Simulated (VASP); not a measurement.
## Geometry relaxation of Ir (part 1 of 2)

- system: Ir (Fm-3m, 1 atom in the cell)
- method: Kohn-Sham DFT of a periodic cell, PBE with D3(BJ), VASP PAW PBE potentials, recommended, no spin polarisation (VASP 6.6.1)

The structure was built on a prototype by a generator; it need not be a known phase. It belongs to a series of runs on one base structure; here: ladder = pbe-d3bj.

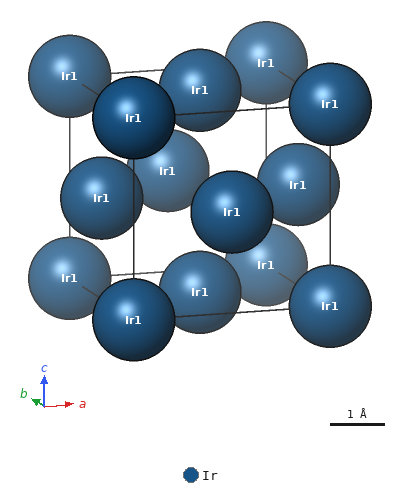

The input geometry (spheres-only view of the cell 4 times as large as that of the calculation, set on its symmetry axes, seen slightly off an axis; atoms are numbered from 1 in the order of the input).

### INCAR
```
SYSTEM = Ir
PREC = Accurate ; ENCUT = 600
EDIFF = 1E-6 ; ISMEAR = 1
SIGMA = 0.1 ; LREAL = .False.
LASPH = .True. ; NELM = 120
ALGO = Normal ; ISIF = 3
LWAVE = .False. ; LCHARG = .False.
GGA = PE ; IVDW = 12
IBRION = 2 ; NSW = 60
EDIFFG = -0.005
```

### KPOINTS
```
regular mesh
0
Gamma
  18 18 18
  0 0 0
```

### POSCAR
```
Ir
1.0
    0.0000000000      1.9150000000      1.9150000000
    1.9150000000      0.0000000000      1.9150000000
    1.9150000000      1.9150000000      0.0000000000
Ir
1
Direct
    0.0000000000      0.0000000000      0.0000000000
```

Machine: 1 thread of Intel Xeon (Sapphire Rapids), 64 GiB of memory available, shared host.

Run as:
```bash
cat potpaw_PBE.64/Ir/POTCAR > POTCAR
mpirun -np 1 vasp_std > vasp.out
```

### OSZICAR
```
N       E                     dE             d eps       ncg     rms          rms(c)
DAV:   1     0.462551780769E+02    0.46255E+02   -0.49561E+03  3152   0.116E+03
DAV:   2    -0.867165442140E+01   -0.54927E+02   -0.53275E+02  3152   0.213E+02
DAV:   3    -0.937827786556E+01   -0.70662E+00   -0.70548E+00  4416   0.328E+01
DAV:   4    -0.938348424955E+01   -0.52064E-02   -0.52061E-02  4064   0.209E+00
DAV:   5    -0.938351856666E+01   -0.34317E-04   -0.34317E-04  4520   0.106E-01    0.156E+01
DAV:   6    -0.892722524909E+01    0.45629E+00   -0.92808E-01  3696   0.136E+01    0.646E+00
DAV:   7    -0.883963164304E+01    0.87594E-01   -0.30568E-01  4064   0.728E+00    0.147E+00
DAV:   8    -0.883486050588E+01    0.47711E-02   -0.14945E-03  3392   0.574E-01    0.665E-01
DAV:   9    -0.883334139504E+01    0.15191E-02   -0.13141E-03  4024   0.610E-01    0.220E-02
DAV:  10    -0.883334836745E+01   -0.69724E-05   -0.36795E-06  4208   0.196E-02    0.139E-02
DAV:  11    -0.883334817079E+01    0.19666E-06   -0.21825E-07  2464   0.663E-03
   1 F= -.95739848E+01 E0= -.95740065E+01  d E =-.957398E+01
       N       E                     dE             d eps       ncg     rms          rms(c)
DAV:   1    -0.896495961897E+01   -0.13161E+00   -0.44771E+00  3336   0.349E+01    0.266E+00
DAV:   2    -0.885837533421E+01    0.10658E+00   -0.29194E-01  3416   0.735E+00    0.123E+00
DAV:   3    -0.884763455414E+01    0.10741E-01   -0.49548E-02  3832   0.275E+00    0.485E-01
DAV:   4    -0.884764196880E+01   -0.74147E-05   -0.79232E-04  4120   0.299E-01    0.114E-01
DAV:   5    -0.884768045804E+01   -0.38489E-04   -0.67524E-05  4504   0.650E-02    0.140E-02
DAV:   6    -0.884768650777E+01   -0.60497E-05   -0.27666E-06  3952   0.116E-02    0.245E-04
DAV:   7    -0.884768650973E+01   -0.19635E-08   -0.31635E-08  1712   0.210E-03
   2 F= -.95520399E+01 E0= -.95520518E+01  d E =0.219449E-01
       N       E                     dE             d eps       ncg     rms          rms(c)
DAV:   1    -0.891529915951E+01   -0.67613E-01   -0.28266E+00  3352   0.278E+01    0.267E+00
DAV:   2    -0.885016599805E+01    0.65133E-01   -0.16340E-01  3416   0.565E+00    0.772E-01
DAV:   3    -0.884261589411E+01    0.75501E-02   -0.34261E-02  3792   0.236E+00    0.220E-01
DAV:   4    -0.884264561927E+01   -0.29725E-04   -0.40281E-04  4296   0.208E-01    0.701E-02
DAV:   5    -0.884268787542E+01   -0.42256E-04   -0.81622E-05  4400   0.788E-02    0.569E-03
DAV:   6    -0.884269243085E+01   -0.45554E-05   -0.25643E-06  4056   0.121E-02    0.704E-04
DAV:   7    -0.884269241327E+01    0.17584E-07   -0.23548E-08  1784   0.180E-03
   3 F= -.95756239E+01 E0= -.95756456E+01  d E =-.163909E-02
```

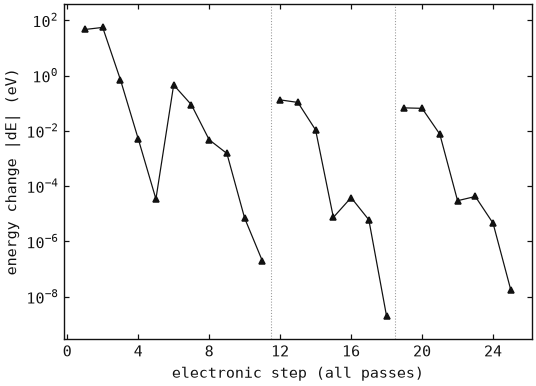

Convergence of the self-consistent field: energy change |dE| against the electronic step. Each stretch between dotted lines is the SCF of one geometry step of a relaxation. The 3 ionic steps take 7 to 11 electronic steps each. The density is held fixed in the first few steps, and dE rises again when its update begins.

### Parts of OUTCAR
```
SYSTEM = Ir
   PREC = Accurate
   ENCUT = 600
   EDIFF = 1E-6
   ISMEAR = 1
   LREAL = .False.
   LASPH = .True.
   NELM = 120
   ISIF = 3
   GGA = PE
   IVDW = 12
   IBRION = 2
   NSW = 60
   EDIFFG = -0.005
 IVDW          = 12
 VDW_S6        =  1.00000000  s6, scaling of the dipole-dipole dispersion
 VDW_S8        =  0.78750002  s8, scaling of the dipole-quadrupole dispersion
 VDW_A1        =  0.42890000  a1, scaling of the critical radii
 VDW_A2        =  4.44070005  a2, offset of the critical radii
 VDW_RADIUS    = 50.20216178  two-body interaction cutoff (in Angstroms)
 VDW_CNRADIUS  = 21.16708996  CN, coordination number cutoff (in Angstroms)

 ion  position               nearest neighbor table
   1  0.000  0.000  0.000-

  LATTYP: Found a face centered cubic cell.
 ALAT       =     3.8300000000

  Lattice vectors:

 A1 = (   0.0000000000,   1.9150000000,   1.9150000000)
 A2 = (   1.9150000000,   0.0000000000,   1.9150000000)
 A3 = (   1.9150000000,   1.9150000000,   0.0000000000)

Analysis of symmetry for initial positions (statically):
=====================================================================
 Subroutine PRICEL returns:
 Original cell was already a primitive cell.

 Routine SETGRP: Setting up the symmetry group for a
 face centered cubic supercell.

 Subroutine GETGRP returns: Found 48 space group operations
 (whereof 48 operations were pure point group operations)
 out of a pool of 48 trial point group operations.

The static configuration has the point symmetry O_h .

Analysis of symmetry for dynamics (positions and initial velocities):
=====================================================================
 Subroutine PRICEL returns:
 Original cell was already a primitive cell.

 Routine SETGRP: Setting up the symmetry group for a
 face centered cubic supercell.

 Subroutine GETGRP returns: Found 48 space group operations
 (whereof 48 operations were pure point group operations)
 out of a pool of 48 trial point group operations.

The dynamic configuration has the point symmetry O_h .

 Subroutine INISYM returns: Found 48 space group operations
 (whereof 48 operations are pure point group operations),
 and found     1 'primitive' translations

----------------------------------------------------------------------------------------

                                     Primitive cell

  volume of cell :      14.0455

  direct lattice vectors                    reciprocal lattice vectors
     0.000000000  1.915000000  1.915000000    -0.261096606  0.261096606  0.261096606
     1.915000000  0.000000000  1.915000000     0.261096606 -0.261096606  0.261096606
     1.915000000  1.915000000  0.000000000     0.261096606  0.261096606 -0.261096606

  length of vectors
     2.708218972  2.708218972  2.708218972     0.452232587  0.452232587  0.452232587

  position of ions in fractional coordinates (direct lattice)
     0.000000000  0.000000000  0.000000000

  ion indices of the primitive-cell ions
   primitive index   ion index
                 1           1

----------------------------------------------------------------------------------------

 KPOINTS: regular mesh

Automatic generation of k-mesh.
 Grid dimensions read from file:
 generate k-points for:   18   18   18

 Generating k-lattice:

  Cartesian coordinates                     Fractional coordinates (reciprocal lattice)
    -0.014505367  0.014505367  0.014505367     0.055555556  0.000000000  0.000000000
     0.014505367 -0.014505367  0.014505367     0.000000000  0.055555556  0.000000000
     0.014505367  0.014505367 -0.014505367     0.000000000  0.000000000  0.055555556

  Length of vectors
     0.025124033  0.025124033  0.025124033

  Shift w.r.t. Gamma in fractional coordinates (k-lattice)
     0.000000000  0.000000000  0.000000000

 Subroutine IBZKPT returns following result:
 ===========================================

 Found    195 irreducible k-points:

 Following reciprocal coordinates:
            Coordinates               Weight
  0.000000  0.000000  0.000000      1.000000
  0.055556  0.000000  0.000000      8.000000
  0.111111  0.000000  0.000000      8.000000
  0.166667  0.000000  0.000000      8.000000
  0.222222  0.000000  0.000000      8.000000
  0.277778  0.000000  0.000000      8.000000
  0.333333  0.000000  0.000000      8.000000
  0.388889  0.000000  0.000000      8.000000
  0.444444  0.000000  0.000000      8.000000
  0.500000  0.000000  0.000000      4.000000
  0.055556  0.055556  0.000000      6.000000
  0.111111  0.055556  0.000000     24.000000
  0.166667  0.055556  0.000000     24.000000
  0.222222  0.055556  0.000000     24.000000
  0.277778  0.055556  0.000000     24.000000
  0.333333  0.055556  0.000000     24.000000
  0.388889  0.055556  0.000000     24.000000
  0.444444  0.055556  0.000000     24.000000
  0.500000  0.055556  0.000000     24.000000
 -0.444444  0.055556  0.000000     24.000000
 -0.388889  0.055556  0.000000     24.000000
 -0.333333  0.055556  0.000000     24.000000
 -0.277778  0.055556  0.000000     24.000000
 -0.222222  0.055556  0.000000     24.000000
 [... further k-points ...]
   k-points           NKPTS =    195   k-points in BZ     NKDIM =    195   number of bands    NBANDS=      8
   number of dos      NEDOS =    301   number of ions     NIONS =      1
   total plane-waves  NPLWV =  13824
   dimension x,y,z NGX =    24 NGY =   24 NGZ =   24
   dimension x,y,z NGXF=    48 NGYF=   48 NGZF=   48
   ions per type =               1
   NGX,Y,Z   is equivalent  to a cutoff of  14.73, 14.73, 14.73 a.u.
   NGXF,Y,Z  is equivalent  to a cutoff of  29.47, 29.47, 29.47 a.u.
 SYSTEM =  Ir
   PREC   = accura    normal or accurate (medium, high low for compatibility)
   ISTART =      0    job   : 0-new  1-cont  2-samecut
   ICHARG =      2    charge: 1-file 2-atom 10-const
   ISPIN  =      1    spin polarized calculation?
   LNONCOLLINEAR =      F non collinear calculations
   LSORBIT =      F    spin-orbit coupling
   LASPH  =      T    aspherical Exc in radial PAW
   ENCUT  =  600.0 eV  44.10 Ry    6.64 a.u.   5.41  5.41  5.41*2*pi/ulx,y,z
   NELM   =    120;   NELMIN=  2; NELMDL= -5     # of ELM steps
   EDIFF  = 0.1E-05   stopping-criterion for ELM
   LREAL  =      F    real-space projection
   EDIFFG = -.5E-02   stopping-criterion for IOM
   NSW    =     60    number of steps for IOM
   IBRION =      2    ionic relax: 0-MD 1-quasi-New 2-CG
   NFREE  =      1    steps in history (QN), initial steepest desc. (CG)
   ISIF   =      3    stress and relaxation
   ISYM   =      2    0-nonsym 1-usesym 2-fastsym
   POTIM  = 0.5000    time-step for ionic-motion
   TEBEG  =    0.0;   TEEND  =   0.0 temperature during run
   PSTRESS=    0.0 pullay stress
   NELECT =       9.0000    total number of electrons
   NUPDOWN=      -1.0000    fix difference up-down
   EMIN   =  10.00;   EMAX   =-10.00  energy-range for DOS
   EFERMI =   0.00;   METHOD = LEGACY
   ISMEAR =     1;   SIGMA  =   0.10  broadening in eV -4-tet -1-fermi 0-gaus
   EFERMI_NEDOS =   21; number of points for ismear=-14 and -15
   IALGO  =     38    algorithm
   IMIX   =      4    mixing-type and parameters
     AMIX     =   0.40;   BMIX     =  1.00
     AMIX_MAG =   1.60;   BMIX_MAG =  1.00
  volume/ion in A,a.u.               =      14.05        94.78
  Fermi-wavevector in a.u.,A,eV,Ry     =   1.411379  2.667119 27.102667  1.991990
  Thomas-Fermi vector in A             =   2.533236
   LORBIT       =      0    0 simple, 1 ext, 2 COOP (PROOUT), +10 PAW based schemes
   GGA     = PE    functional components
   LHFCALC =     F    Hartree Fock is set to
   AEXX    =    0.0000 exact exchange contribution
   IVDW    =    12    specifies the selected vdW correction
   LEPSILON=     F    determine dielectric tensor
   LRPA    =     F    only Hartree local field effects (RPA)
 conjugate gradient relaxation of ions
 non-spin polarized calculation
 Methfessel and Paxton  Order N= 1 SIGMA  =   0.10
  energy-cutoff  :      600.00
  volume of cell :       14.05
 maximum number of plane-waves:       489
 NGX is ok and might be reduce to    24
   NGX = 11   NGY = 11   NGZ = 11

--------------------------------------- Ionic step        1  -------------------------------------------

 number of electron       9.0000000 magnetization

 Free energy of the ion-electron system (eV)
  ---------------------------------------------------
  ext. energy  EPLUGINS =         0.00000000
  ---------------------------------------------------
  free energy    TOTEN  =        -8.83334817 eV

  energy without entropy =       -8.83341319  energy(sigma->0) =       -8.83336984

------------------------ aborting loop because EDIFF is reached ----------------------------------------

 Edisp (eV)   -0.74064

 E8    (eV) :    -0.3455
```

Time and hardware: the PBE+D3(BJ) cell relaxation behind this took 26 s of wall time on one MPI rank of Intel Xeon Platinum 8488C (Sapphire Rapids). The machine was shared with other jobs, which can slow a run.
